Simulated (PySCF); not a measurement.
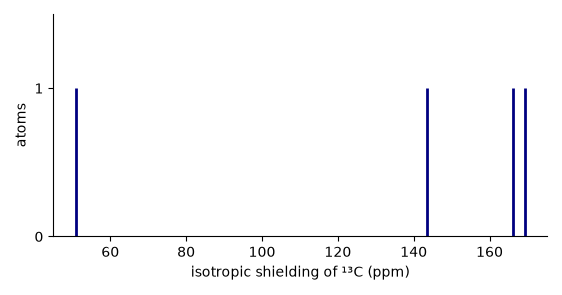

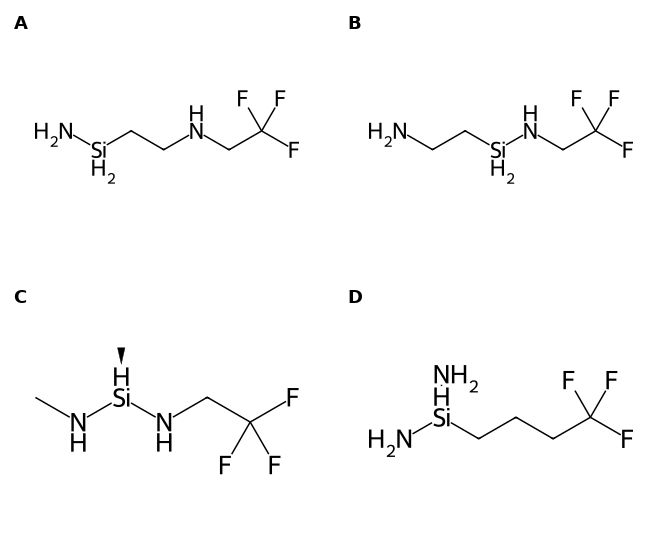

The sticks are computed shieldings of one of the molecules, for one fixed geometry (GFN2-xTB) with near-equal lines merged to their mean. Low shielding means a high chemical shift. Method: GIAO PBE0/pcSseg-1 NMR shielding, non-relativistic, gas phase (PySCF 2.14.0).

Which molecule gives this pattern?

D, `N[SiH](N)CCCC(F)(F)F`. Its 4 C atoms give lines at 50.9, 143.6, 166.2, 169.3 ppm.

The geometry is semi-empirical. Around Si such bond lengths and angles can be off by a tenth of an ångström or more and by several degrees, and values that hang on the shape move with them.

Run times: 4 timed runs behind this (PBE0/pcSseg-1 NMR shielding; inputs of 21 atoms) took 47 to 58 s of wall time each, on one thread of Arm Neoverse V2. The hosts were shared, so the times are rough.
